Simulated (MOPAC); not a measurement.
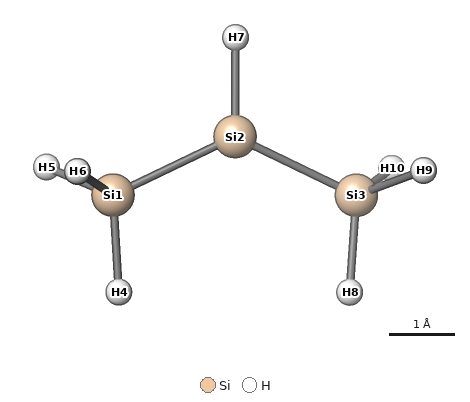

*The input geometry (ball-and-stick view, seen at a tilt; atoms are numbered from 1 in the order of the input).*

Bond lengths as drawn: H–Si 1.51 to 1.53 Å and Si–Si 2.13 Å.

**Frequency calculation, with input and output: Si3H7 (part 1 of 3)**

- system: Si3H7, multiplicity 2, SMILES [SiH3][SiH][SiH3]
- method: PM6-DH2X, unrestricted, dispersion DH2X (MOPAC 23.2.5)

The geometry was optimised with PM6-DH2X.

### Input file (run.mop)
```
THERMO FORCE PM6-DH2X AUX(PRECISION=6) THREADS=1
H7Si3 charge 0

Si    -1.259030 1     0.735695 1    -1.271568 1
Si     0.595105 1     0.223881 1    -0.365209 1
Si     0.984395 1    -1.069060 1     1.277281 1
H     -2.411922 1     0.040843 1    -0.596664 1
H     -1.292252 1     0.359400 1    -2.730412 1
H     -1.522833 1     2.218131 1    -1.210330 1
H      1.833236 1     0.880699 1    -0.990902 1
H     -0.288826 1    -1.651551 1     1.831511 1
H      1.683874 1    -0.350507 1     2.402266 1
H      1.878076 1    -2.218322 1     0.887993 1
```

Run on 1 thread of Arm Neoverse N1, 90 GiB of memory available, shared host.

Command:
```bash
mopac run.mop
```

### What the program printed
```
MOPAC v23.2.5
PM6-DH2X CALCULATION RESULTS

 *  PM6-DH2X   - CORRECT DISPERSION, HALOGEN AND HYDROGEN BOND TERMS USING PM6-DH2X
 *  FORCE      - FORCE CALCULATION SPECIFIED
 *  THREADS=1  - MULTI-THREADING NOT USED
 *  AUX        - OUTPUT AUXILIARY INFORMATION
 *  THERMO     - THERMODYNAMIC QUANTITIES TO BE CALCULATED
THERMO FORCE PM6-DH2X AUX(PRECISION=6) THREADS=1
 H7Si3 charge 0

   ATOM   CHEMICAL          X               Y               Z
  NUMBER   SYMBOL      (ANGSTROMS)     (ANGSTROMS)     (ANGSTROMS)

     1      Si         -1.25903000  *   0.73569500  *  -1.27156800  *
     2      Si          0.59510500  *   0.22388100  *  -0.36520900  *
     3      Si          0.98439500  *  -1.06906000  *   1.27728100  *
     4       H         -2.41192200  *   0.04084300  *  -0.59666400  *
     5       H         -1.29225200  *   0.35940000  *  -2.73041200  *
     6       H         -1.52283300  *   2.21813100  *  -1.21033000  *
     7       H          1.83323600  *   0.88069900  *  -0.99090200  *
     8       H         -0.28882600  *  -1.65155100  *   1.83151100  *
     9       H          1.68387400  *  -0.35050700  *   2.40226600  *
    10       H          1.87807600  *  -2.21832200  *   0.88799300  *

          CARTESIAN COORDINATES

    NO.       ATOM           X           Y           Z

     1        Si         -1.2590      0.7357     -1.2716
     2        Si          0.5951      0.2239     -0.3652
     3        Si          0.9844     -1.0691      1.2773
     4         H         -2.4119      0.0408     -0.5967
     5         H         -1.2923      0.3594     -2.7304
     6         H         -1.5228      2.2181     -1.2103
     7         H          1.8332      0.8807     -0.9909
     8         H         -0.2888     -1.6516      1.8315
     9         H          1.6839     -0.3505      2.4023
    10         H          1.8781     -2.2183      0.8880

           Empirical Formula: H7 Si3  =    10 atoms

      MOLECULAR POINT GROUP   :   C2v

          UHF CALCULATION, NO. OF ALPHA ELECTRONS =   10
                           NO. OF BETA  ELECTRONS =    9

          *********************************************
          *                                           *
          *                 WARNING                   *
          *                                           *
          *********************************************

          Dispersion parameters missing for Silicon

          *********************************************
          *                                           *
          *              END OF WARNING               *
          *                                           *
          *********************************************

          HEAT OF FORMATION =      43.932554 KCALS/MOLE

          CARTESIAN COORDINATE DERIVATIVES

   NUMBER  ATOM         X            Y            Z

     1      Si     -0.002664    -0.000379     0.004443
     2      Si      0.007204     0.006544    -0.008632
     3      Si     -0.006267     0.001949     0.010756
     4       H     -0.004666    -0.007378     0.003587
     5       H      0.004314     0.005611    -0.009177
     6       H     -0.002243     0.003709     0.004168
     7       H     -0.003978    -0.005541     0.002280
     8       H     -0.004348    -0.006431     0.002028
     9       H      0.013866    -0.003972    -0.018140
    10       H     -0.001218     0.005888     0.008687

 DIPOLE           X         Y         Z       TOTAL
 POINT-CHG.    -0.197     0.416     0.000     0.460
 HYBRID         0.251    -0.530     0.000     0.587
 SUM            0.055    -0.114     0.001     0.126

          GRADIENT NORM =   0.03714

          TIME FOR SCF CALCULATION =    0.02

          TIME FOR DERIVATIVES     =    0.00

          MOLECULAR WEIGHT =   91.31

          ROTATIONAL CONSTANTS IN CM(-1)

          A =    0.51849211   B =    0.06735157   C =    0.06218790

           PRINCIPAL MOMENTS OF INERTIA IN UNITS OF 10**(-40)*GRAM-CM**2

          A =       53.9888   B =      415.6214   C =      450.1318

          ORIENTATION OF MOLECULE IN FORCE CALCULATION

    NO.       ATOM         X         Y         Z

     1         Si      -1.8627   -0.5581   -0.0001
     2         Si       0.2636   -0.5581   -0.0001
     3         Si       1.6144    1.0840   -0.0001
     4          H      -2.4131    0.8435    0.0016
     5          H      -2.4230   -1.2680    1.2054
     6          H      -2.4235   -1.2653   -1.2068
     7          H       0.9184   -1.9463    0.0048
     8          H       0.8806    2.3988   -0.0205
     9          H       2.5309    1.0554   -1.1960
    10          H       2.5044    1.0793    1.2161

    FIRST DERIVATIVES WILL BE USED IN THE CALCULATION OF SECOND DERIVATIVES

          ESTIMATED TIME TO COMPLETE CALCULATION =        1.17 SECONDS

    FOR POINT-GROUP C2v  THERE ARE   4 UNIQUE SYMMETRY FUNCTIONS.

 STEP:   1 TIME =     0.02 SECS, INTEGRAL =      0.02 TIME LEFT: 172799.96
 STEP:   2 TIME =     0.02 SECS, INTEGRAL =      0.05 TIME LEFT: 172799.93
 STEP:   3 TIME =     0.03 SECS, INTEGRAL =      0.07 TIME LEFT: 172799.91
 STEP:   4 TIME =     0.02 SECS, INTEGRAL =      0.10 TIME LEFT: 172799.88
 STEP:   5 TIME =     0.03 SECS, INTEGRAL =      0.12 TIME LEFT: 172799.86
 STEP:   6 TIME =     0.03 SECS, INTEGRAL =      0.16 TIME LEFT: 172799.82
 STEP:   7                       INTEGRAL =      0.16 TIME LEFT: 172799.82
 STEP:   8                       INTEGRAL =      0.16 TIME LEFT: 172799.82
 STEP:   9                       INTEGRAL =      0.16 TIME LEFT: 172799.82
 STEP:  10 TIME =     0.02 SECS, INTEGRAL =      0.18 TIME LEFT: 172799.80
 STEP:  11 TIME =     0.02 SECS, INTEGRAL =      0.20 TIME LEFT: 172799.78
 STEP:  12 TIME =     0.02 SECS, INTEGRAL =      0.22 TIME LEFT: 172799.76
 STEP:  13 TIME =     0.02 SECS, INTEGRAL =      0.25 TIME LEFT: 172799.73
 STEP:  14 TIME =     0.02 SECS, INTEGRAL =      0.27 TIME LEFT: 172799.71
 STEP:  15 TIME =     0.02 SECS, INTEGRAL =      0.29 TIME LEFT: 172799.69
 STEP:  16                       INTEGRAL =      0.29 TIME LEFT: 172799.69
 STEP:  17                       INTEGRAL =      0.29 TIME LEFT: 172799.69
 STEP:  18                       INTEGRAL =      0.29 TIME LEFT: 172799.69
 STEP:  19 TIME =     0.02 SECS, INTEGRAL =      0.31 TIME LEFT: 172799.67
 STEP:  20 TIME =     0.02 SECS, INTEGRAL =      0.33 TIME LEFT: 172799.65
 STEP:  21 TIME =     0.03 SECS, INTEGRAL =      0.36 TIME LEFT: 172799.62
 STEP:  22                       INTEGRAL =      0.36 TIME LEFT: 172799.62
 STEP:  23                       INTEGRAL =      0.36 TIME LEFT: 172799.62
 STEP:  24                       INTEGRAL =      0.36 TIME LEFT: 172799.62
 STEP:  25                       INTEGRAL =      0.36 TIME LEFT: 172799.62
 STEP:  26                       INTEGRAL =      0.36 TIME LEFT: 172799.62
 STEP:  27                       INTEGRAL =      0.36 TIME LEFT: 172799.62
 STEP:  28                       INTEGRAL =      0.36 TIME LEFT: 172799.62
 STEP:  29                       INTEGRAL =      0.36 TIME LEFT: 172799.62
 STEP:  30                       INTEGRAL =      0.36 TIME LEFT: 172799.62

(To convert to Hartree/Bohr^2, multiply by (10^(-21) x N x a0^2)/(4.184 x 627.51) =  0.0642)

           FORCE MATRIX IN MILLIDYNES/ANGSTROM

                 Si  1      Si  2      Si  3       H  4       H  5       H  6
 ------------------------------------------------------------------------------
    Si    1   5.966692
    Si    2   1.194148   3.904180
    Si    3   0.114546   1.192982   5.966692
     H    4   2.371980   0.150429   0.017363   2.493393
     H    5   2.358514   0.104561   0.028093   0.191330   2.479863
     H    6   2.358423   0.102868   0.028120   0.190893   0.202138   2.479863
     H    7   0.151421   2.235526   0.151199   0.049452   0.014757   0.014583
     H    8   0.017558   0.150695   2.371863   0.008552   0.004631   0.004631
     H    9   0.028251   0.103111   2.358577   0.004359   0.013864   0.011368
     H   10   0.028120   0.102921   2.358423   0.004821   0.011368   0.013864

                  H  7       H  8       H  9       H 10
 ------------------------------------------------------
     H    7   2.347133
     H    8   0.049319   2.493393
     H    9   0.014656   0.191330   2.479863
     H   10   0.014353   0.190893   0.202138   2.479863

          HEAT OF FORMATION =      43.932554 KCALS/MOLE

          ZERO POINT ENERGY      32.709 KCAL/MOL

         NOTE: SYSTEM IS NOT A GROUND STATE, THEREFORE ZERO POINT
         ENERGY IS NOT MEANINGFULL. ZERO POINT ENERGY PRINTED
         DOES NOT INCLUDE THE  1 IMAGINARY FREQUENCIES

           NORMAL COORDINATE ANALYSIS (Total motion = 1 Angstrom)

   Root No.       1         2         3         4         5         6         7         8

                 1 B1      1 A2      1 A1      2 B1      1 B2      2 A1      2 A2      3 B1

                 -21.8      14.4      85.7     239.7     300.0     334.6     362.2     379.6

           1    0.0000   -0.0000   -0.0306   -0.0000    0.0013    0.0916    0.0000    0.0000
           2   -0.0000   -0.0000   -0.0474    0.0000   -0.0115    0.0126   -0.0000   -0.0000
           3   -0.0162   -0.0045    0.0000    0.0035    0.0000    0.0000   -0.0181    0.0170
           4   -0.0000   -0.0000   -0.0311    0.0000   -0.0046   -0.0292    0.0000    0.0000
           5    0.0000    0.0000    0.0658   -0.0000   -0.0022    0.0618    0.0000   -0.0000
           6    0.0377   -0.0000    0.0000   -0.0325    0.0000    0.0000   -0.0000   -0.0218
           7   -0.0000    0.0000    0.0560    0.0000   -0.0081   -0.0679   -0.0000   -0.0000
           8   -0.0000    0.0000   -0.0065   -0.0000    0.0083   -0.0627    0.0000    0.0000
           9   -0.0162    0.0045   -0.0000    0.0035   -0.0001   -0.0000    0.0181    0.0170
          10   -0.0000    0.0000   -0.1474   -0.0000    0.1717   -0.0298   -0.0000   -0.0000
          11    0.0001   -0.0001   -0.0942    0.0001    0.0596   -0.0333   -0.0000   -0.0001
          12    0.1170   -0.1694   -0.0001    0.0631   -0.0001   -0.0001    0.0707   -0.0558
          13   -0.0231   -0.0072    0.0286    0.0670   -0.0847    0.1429    0.1905   -0.1768
          14   -0.1287    0.1438   -0.0945   -0.0357    0.0585   -0.0397    0.0020   -0.0055
          15   -0.1025    0.0765    0.0004    0.0148   -0.0008   -0.0012    0.0773   -0.0735
          16    0.0231    0.0071    0.0286   -0.0670   -0.0847    0.1429   -0.1905    0.1769
          17    0.1286   -0.1437   -0.0946    0.0357    0.0583   -0.0399   -0.0020    0.0053
          18   -0.1026    0.0767   -0.0002    0.0148    0.0008    0.0014    0.0772   -0.0734
          19    0.0000   -0.0000   -0.0296   -0.0002    0.1779   -0.0275    0.0000    0.0000
          20    0.0000    0.0000    0.0627    0.0003    0.0840    0.0581    0.0000    0.0001
          21    0.0313   -0.0000    0.0001    0.5250    0.0002    0.0001   -0.0000    0.0664
          22   -0.0001   -0.0000    0.1664    0.0000    0.1551    0.0446   -0.0000   -0.0000
          23    0.0001    0.0001    0.0540    0.0000    0.0948    0.0019   -0.0000   -0.0000
          24    0.1170    0.1694   -0.0001    0.0631   -0.0002   -0.0001   -0.0707   -0.0557
          25   -0.1140   -0.1064    0.0549    0.0150   -0.0087   -0.0600   -0.1226   -0.1165
          26    0.0639    0.0968   -0.0823    0.0744   -0.1026   -0.1357   -0.1458   -0.1331
          27   -0.1026   -0.0767   -0.0003    0.0148   -0.0008    0.0013   -0.0772   -0.0734
          28    0.1141    0.1065    0.0549   -0.0150   -0.0087   -0.0601    0.1226    0.1165
          29   -0.0639   -0.0969   -0.0821   -0.0744   -0.1024   -0.1355    0.1459    0.1331
          30   -0.1025   -0.0765    0.0003    0.0148    0.0008   -0.0012   -0.0773   -0.0735

   Root No.       9        10        11        12        13        14        15        16

                 2 B2      3 A1      3 B2      4 B2      3 A2      4 B1      4 A1      5 B2

                 440.4     489.3     635.1     835.6     860.5     861.5     868.3     870.6

           1   -0.0785    0.0068   -0.0008   -0.0154    0.0000    0.0000   -0.0134    0.0002
           2    0.0046   -0.0212    0.0145   -0.0011   -0.0000   -0.0000    0.0048   -0.0094
           3   -0.0000   -0.0000   -0.0000    0.0000    0.0099   -0.0103   -0.0000    0.0000
           4    0.1305   -0.0132   -0.0233    0.0021    0.0000    0.0000   -0.0002   -0.0023
           5    0.0616    0.0280   -0.0110    0.0010    0.0000    0.0000    0.0005   -0.0011
           6   -0.0000   -0.0001   -0.0000   -0.0001    0.0000   -0.0000    0.0000   -0.0000
           7   -0.0463    0.0121    0.0107   -0.0106   -0.0000   -0.0000    0.0048   -0.0071
           8   -0.0636   -0.0187   -0.0098   -0.0112    0.0000    0.0000    0.0134    0.0061
           9    0.0000    0.0001    0.0001    0.0000   -0.0099   -0.0103   -0.0000    0.0000
          10   -0.1097    0.2080   -0.0889    0.1580    0.0001   -0.0000    0.1688   -0.0749
          11   -0.0094    0.0628   -0.0238    0.0623   -0.0001    0.0001    0.0712   -0.0349
          12    0.0000    0.0001    0.0001    0.0002   -0.2256    0.2253   -0.0001    0.0001
          13   -0.0586   -0.0935    0.0784    0.1358    0.0674   -0.0637    0.1088    0.0464
          14    0.0017    0.0671   -0.0488   -0.0302   -0.1104    0.1096   -0.1042    0.1552
          15    0.0042    0.0023   -0.0003    0.0475   -0.0277    0.0286   -0.0098    0.1157
          16   -0.0586   -0.0935    0.0784    0.1357   -0.0673    0.0638    0.1089    0.0464
          17    0.0017    0.0673   -0.0486   -0.0301    0.1104   -0.1097   -0.1043    0.1551
          18   -0.0042   -0.0026    0.0003   -0.0474   -0.0278    0.0288    0.0100   -0.1159
          19    0.2198   -0.0126    0.3542   -0.0356    0.0000    0.0000    0.0002    0.0153
          20    0.1038    0.0266    0.1673   -0.0168    0.0000    0.0000   -0.0004    0.0072
          21   -0.0000   -0.0001   -0.0001   -0.0002    0.0000    0.0088    0.0001   -0.0001
          22   -0.0769   -0.1806   -0.0749    0.1485   -0.0001   -0.0001   -0.1622   -0.0746
          23   -0.0788   -0.1207   -0.0536    0.0825    0.0001    0.0001   -0.0851   -0.0357
          24    0.0000    0.0002    0.0002    0.0002    0.2256    0.2252   -0.0001    0.0001
          25   -0.0359    0.0075    0.0122    0.0629    0.0425    0.0441    0.0114    0.1493
          26   -0.0463    0.1150    0.0916    0.1241   -0.1221   -0.1188   -0.1503   -0.0626
          27    0.0042   -0.0025   -0.0003    0.0473    0.0278    0.0288    0.0100    0.1159
          28   -0.0359    0.0075    0.0122    0.0630   -0.0425   -0.0442    0.0113    0.1494
          29   -0.0463    0.1148    0.0914    0.1239    0.1222    0.1189   -0.1502   -0.0628
          30   -0.0042    0.0025    0.0003   -0.0475    0.0277    0.0286   -0.0098   -0.1157

   Root No.      17        18        19        20        21        22        23        24

                 5 A1      6 A1      6 B2      7 A1      4 A2      5 B1      7 B2      8 A1

                 872.6    2017.1    2039.4    2042.3    2080.4    2080.6    2084.9    2085.1
```

Time and hardware: the MOPAC run behind this (10 atoms in its input) needed 0.43 s of wall time on one thread of Arm Neoverse N1. The machine was shared with other jobs, which can slow a run.
